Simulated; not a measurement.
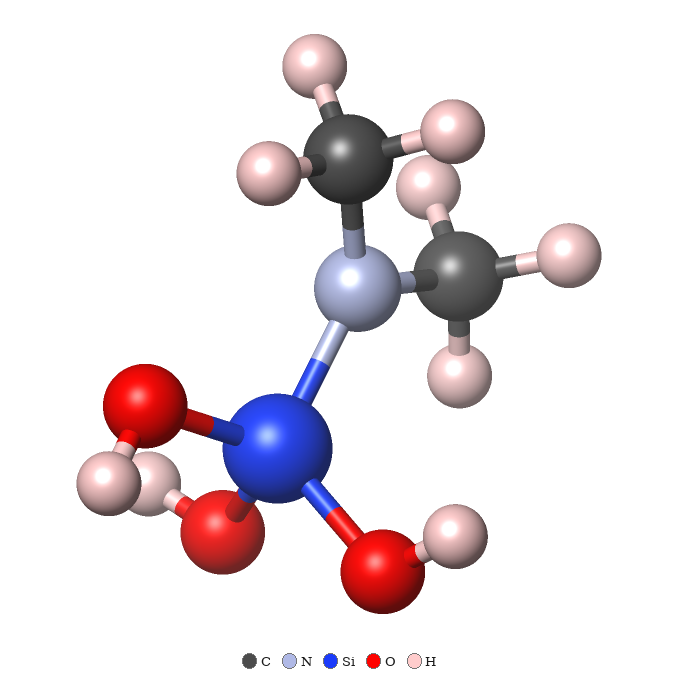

The picture shows the input geometry.

The calculation was set up as follows.

```yaml
crystal:
  periodic: [false, false, false]
  atoms:
    - {symbol: C, position_ang: [1.242050, 0.364178, 1.199296]}
    - {symbol: N, position_ang: [0.430823, -0.214425, 0.156705]}
    - {symbol: C, position_ang: [0.781502, -1.577470, -0.164904]}
    - {symbol: Si, position_ang: [-0.943735, 0.515576, -0.527562]}
    - {symbol: O, position_ang: [-1.077399, 0.178771, -2.122794]}
    - {symbol: O, position_ang: [-0.758720, 2.116763, -0.217098]}
    - {symbol: O, position_ang: [-2.390312, -0.025448, 0.026436]}
    - {symbol: H, position_ang: [1.151931, -0.193683, 2.142758]}
    - {symbol: H, position_ang: [2.303471, 0.356618, 0.917585]}
    - {symbol: H, position_ang: [0.949080, 1.397634, 1.379923]}
    - {symbol: H, position_ang: [0.151647, -1.957050, -0.971530]}
    - {symbol: H, position_ang: [0.663648, -2.245068, 0.700295]}
    - {symbol: H, position_ang: [1.827114, -1.648301, -0.493468]}
    - {symbol: H, position_ang: [-0.373626, 0.520697, -2.675471]}
    - {symbol: H, position_ang: [-1.559246, 2.641326, -0.261898]}
    - {symbol: H, position_ang: [-2.421229, -0.252716, 0.955826]}
basis:
  gaussian: {orbitals: def2-SVP}
hamiltonian: {xc: {name: PBE}}
md: {timestep: 0.5 fs, n_steps: 30, ensemble: nve, temperature: 1000, initial_velocities: maxwell_boltzmann, seed: 737}
```

It was started with:

```sh
dft run in.yaml --threads 2 --pin off --events-out ev --progress --plain --max-ram 32768MiB --backend cpu
```

Result (its end):

```
mean field -17707.70232647 eV, -650.7460577861 hartree, gradient 2.6e-5 eV, S^2 0.000000; 1 other end points of the search recorded, 0 dependent functions left out
the calculation of the forces begins
reference -17707.70236393 eV, -650.7460591627 hartree; 33, 33 occupied and 114, 114 virtual orbitals, 1635 factors
md step    30: t =    15.00 fs  T =   722.1 K  F+E_penalty+E_count = -17707.70232647 eV  E_kin = 1.306699 eV  conserved = -17706.39562718 eV  (31 SCF iters)
Total energy: -17707.70236393 eV, -650.7460591627 hartree
Atom 0 at     1.249325     0.528961     1.141241 Å, force    -0.626957     0.124395    -0.895460 eV/Å
Atom 1 at     0.516225    -0.230626     0.077776 Å, force    -0.532320     1.983514     0.725513 eV/Å
Atom 2 at     0.659888    -1.626235    -0.171562 Å, force     1.473704    -1.502868    -0.366891 eV/Å
Atom 3 at    -0.933498     0.498001    -0.532102 Å, force    -0.113214     0.799986    -0.060564 eV/Å
Atom 4 at    -1.017609     0.119599    -2.176004 Å, force    -0.841530     0.497563     0.891558 eV/Å
Atom 5 at    -0.741201     2.142006     0.003716 Å, force    -0.697773    -0.958045    -0.798728 eV/Å
Atom 6 at    -2.439756    -0.062049    -0.021961 Å, force     0.527613    -0.155730    -1.481479 eV/Å
Atom 7 at     1.041180     0.114671     2.136880 Å, force     0.422393    -0.424963     0.447675 eV/Å
Atom 8 at     2.314409     0.643457     0.897546 Å, force     0.551697    -0.481698     0.207159 eV/Å
Atom 9 at     0.901145     1.599239     1.204561 Å, force    -0.136250    -0.772322    -0.349770 eV/Å
Atom 10 at    -0.270395    -2.035014    -0.623835 Å, force     0.130217     0.134231    -0.313509 eV/Å
Atom 11 at     0.730935    -2.251211     0.777360 Å, force     0.434670     0.398738    -0.487566 eV/Å
Atom 12 at     1.567374    -1.893378    -0.917539 Å, force    -1.423454     0.274896     1.436723 eV/Å
Atom 13 at    -0.092852     0.086375    -2.408607 Å, force     1.088480    -0.095595    -0.742020 eV/Å
Atom 14 at    -1.559030     2.655068    -0.164634 Å, force     0.212551    -0.095084    -0.009015 eV/Å
Atom 15 at    -2.491790     0.152060     0.894629 Å, force    -0.469827     0.272983     1.796375 eV/Å
Dipole moment:     0.157599     0.131922     0.346642 e Å
```

The calculation finished and met its thresholds.

Cost: the run behind this (16 atoms in its input) took 91 s on 2 threads of AMD EPYC 7R13. The host was shared with other jobs. The program was a development build.
